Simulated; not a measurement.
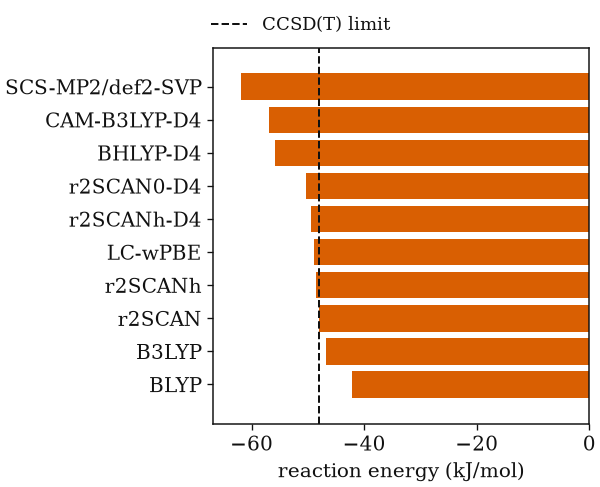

Electronic reaction energy of SnSiH₅Cl (Cl[SiH2][SnH3]) + SiNH₅ (N[SiH3]) → Si₂NH₆Cl ([SiH3]N[SiH2]Cl) + SnH₄ ([SnH4]) (SMILES in brackets) at several levels (functionals in def2-TZVPP unless a basis is named), isolated molecules at PBE0-D4 triple-zeta geometries, minima by their frequencies, no zero-point or thermal terms. The line is frozen-core CCSD(T) at the basis limit (MP2 extrapolated from triple and quadruple zeta, plus CCSD(T) less MP2 in a smaller set). No dispersion term is added to LC-wPBE, r2SCANh, r2SCAN, B3LYP and BLYP. The distance of SCS-MP2/def2-SVP to the limit includes basis error. Core potentials past Kr. The limit lies 7.2 kJ/mol from CCSD(T)/def2-TZVPP, so the line itself is uncertain by a part of that.

Which level comes closest to the line (CCSD(T) limit), and which misses most?

Answer. Closest r2SCAN (−48.0 kJ/mol), against −48.1 kJ/mol; farthest SCS-MP2/def2-SVP (−61.8 kJ/mol).

What do zero-point energy and temperature add?

Answer. Zero-point change −6.3 kJ/mol; at 298.15 K and 1 bar the CCSD(T) limit plus thermal terms gives an enthalpy of reaction of −55.6 and a free energy of −45.8 kJ/mol (harmonic PBE0-D4 modes, ideal gas).

Known limits of this run: outer-core shells are correlated without core-valence functions, which makes the correlated values less sure; spin-orbit coupling is left out, and with Sn it can shift these values; one conformer of each flexible molecule.
